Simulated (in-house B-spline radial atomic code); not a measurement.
## Run report: Mc, RPA and GW calculation

Mc, configuration [Rn] 5f14 6d10 7s2 7p3. Computed at this level: RPA, second-order and SOSEX correlation energies and G0W0 (contour deformation) on a scalar-relativistic (spin-free one-electron X2C) mean field, all electrons, B-spline basis (in-house B-spline radial atomic code).

**The input**
```
Z = 115
electrons = 115.0
configuration = [Rn] 5f14 6d10 7s2 7p3
hamiltonian = x2c
method = pbe,pbe
lmax = 9
rms_radius = 6.103572572549927
spin_polarised = True
box_radius = 40.0
intervals = 71
```

The run was one of a batch that the task file lists, launched with:
```bash
python <driver script> task.json out
```

The program writes its results to a structured record and prints no log; tables and figures of this report are taken from that record.

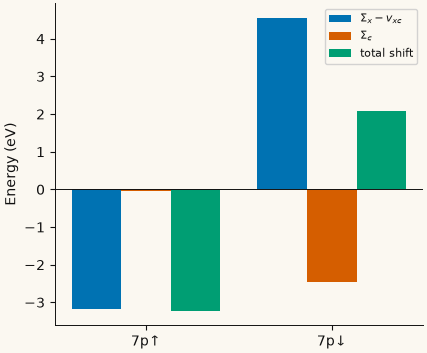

Fig. 1: Parts of the G₀W₀ correction to each level for the Mc atom ([Rn] 5f¹⁴ 6d¹⁰ 7s² 7p³). All-electron spherical atom, scalar X2C, PBE start, no spin-orbit coupling, Breit or QED terms; computed with a B-spline radial code. The quasi-particle equation is solved at full frequency; levels of low quasi-particle weight Z are left out. Σ columns are in eV, and Σc holds an estimate for the angular momenta beyond the basis. G₀W₀ moves the highest occupied level, 7p↑, from −4.87 to −8.09 eV (renormalisation factor Z = 0.77). The empty level 7p↓ goes from −3.16 to −1.07 eV.

```
Level  Mean field (eV)  Σx − vxc (eV)  Σc (eV)     Z  G₀W₀ (eV)
  7p↑            −4.87          −3.18    −0.04  0.77      −8.09
  7p↓            −3.16           4.55    −2.47  0.83      −1.07
```

**Key numbers**

| quantity | value |
| --- | --- |
| outcome | converged |
| mean-field total energy | −50569.80496 hartree |
| total energy with exact exchange alone | −50550.11278 hartree |
| exact exchange energy | −742.60869 hartree |
| RPA correlation, extrapolated in the angular momentum of the empty orbitals | −11.28994 hartree |
| RPA correlation, as summed | −10.90794 hartree |
| direct second-order term | −12.85200 hartree |
| second-order exchange term | 3.06735 hartree |
| SOSEX term | 2.90423 hartree |
| hardware | 1 CPU thread, shared host |
| wall time | 33 s |

**Remarks**

Limits: spin-orbit coupling, Breit and QED terms are absent.
